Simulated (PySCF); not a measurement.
C$_{5}$H$_{9}$BOSi

Input file:

```
{"job": {"kind": "uv", "xc": "CAM-B3LYP", "basis": "def2-SVPD", "nstates": 8, "ntriplets": 3}, "charge": 0, "multiplicity": 1}
C      3.776152     0.824057     0.065601
C      2.612627     1.107012     0.212314
B      1.164811     1.454583     0.398025
C      0.140887     0.281009     0.670529
C     -0.085236    -0.417100    -0.703759
Si    -1.802732    -1.216928    -0.489646
C     -2.053134    -0.321749     1.186087
O     -1.105270     0.734741     1.172017
H      4.792294     0.583356    -0.063873
H      0.787150     2.553149     0.271134
H      0.531248    -0.488994     1.359949
H      0.729859    -1.106072    -0.913526
H     -0.093422     0.328997    -1.499828
H     -2.758589    -0.789980    -1.510649
H     -1.750271    -2.673623    -0.347298
H     -1.864223    -0.980924     2.046910
H     -3.029149     0.140496     1.329381
```

Command:

```sh
OMP_NUM_THREADS=1 python probes_run.py task.json out
```

Geometry: GFN2-xTB.

Method: CAM-B3LYP/def2-SVPD, SCF density, gas phase in PySCF.

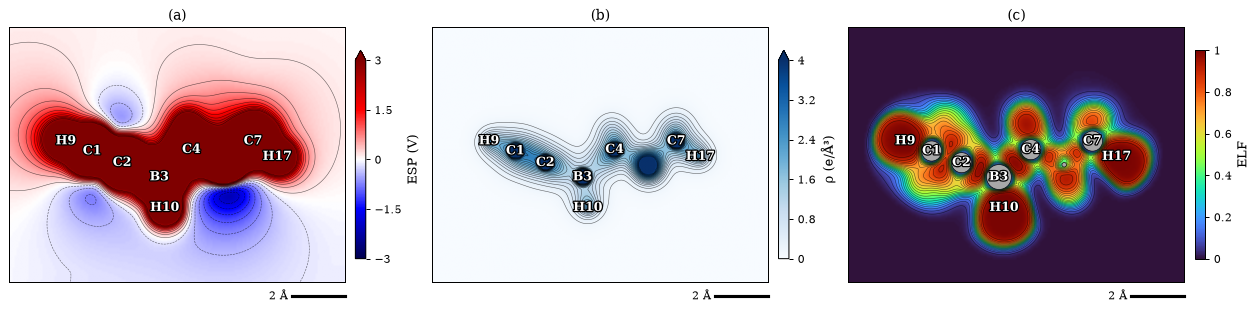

Figure 1. (a) molecular electrostatic potential; (b) electron density; (c) electron localisation function on the plane of atoms C2, B3 and H10. Grey discs cover the atomic cores in the ELF map.

Q: Interpret the plot.

A: Atoms in the plane: C, B and H. C–C (1.21 Å): ρ at the midpoint is about 2.7 e/Å³; the ELF peaks at about 0.85 between the atoms: a short, multiple covalent bond. C–B (1.50 Å): the density is about 1.5 e/Å³ at the midpoint; the ELF peaks at about 1 between the atoms: a covalent bond. C–H (1.05 Å): ρ is about 2.1 e/Å³ halfway; the ELF climbs to about 1 towards the hydrogen, as it does in any bond to H: an ordinary covalent bond to hydrogen. C–B (1.58 Å): the density is about 1.4 e/Å³ at the midpoint; the ELF peaks at about 1 between the atoms; a shared electron pair. B–H (1.17 Å): ρ at the midpoint is about 1.3 e/Å³; the ELF climbs to about 1 towards the hydrogen (an ordinary covalent bond to hydrogen). The ELF also peaks beside O8, away from the bonds: lone-pair regions. In this plane, outside the dense part of the molecule, the potential is most negative (−2.1 V) near O8, which lies off the plane.

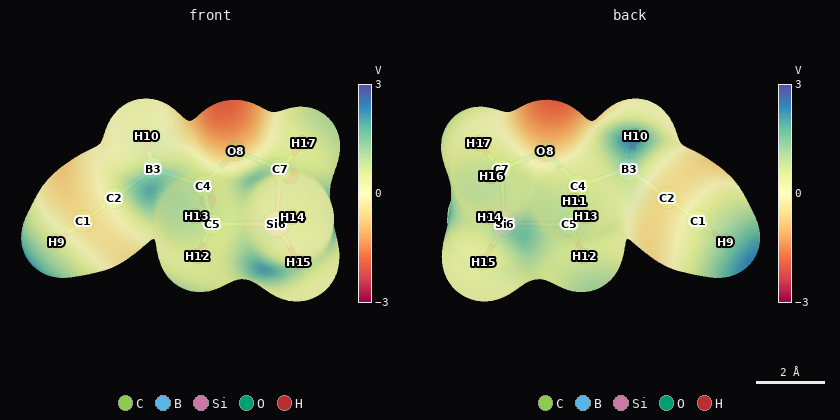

Figure 2. The electrostatic potential painted on the density surface at 0.004 e/bohr³, seen from the front and from behind; the colour scale runs from red (negative) to blue (positive).

Q: Describe the electrostatic potential map.

A: The most negative region (about −1.9 V, or −44 kcal/mol for a unit charge) lies over O8, the most positive (about +2.3 V, or +53 kcal/mol for a unit charge) over B3 and H9. O8 is a likely acceptor of a hydrogen bond.

Q: What dipole moment does the calculation give?

A: Its dipole moment is 2.02 D.

Time and hardware: the TDDFT CAM-B3LYP/def2-SVPD run behind this (17 atoms in its input) took 2.2 min of wall time on one thread of Arm Neoverse N1, with a peak memory of 1.1 GiB. The host was shared with other jobs.
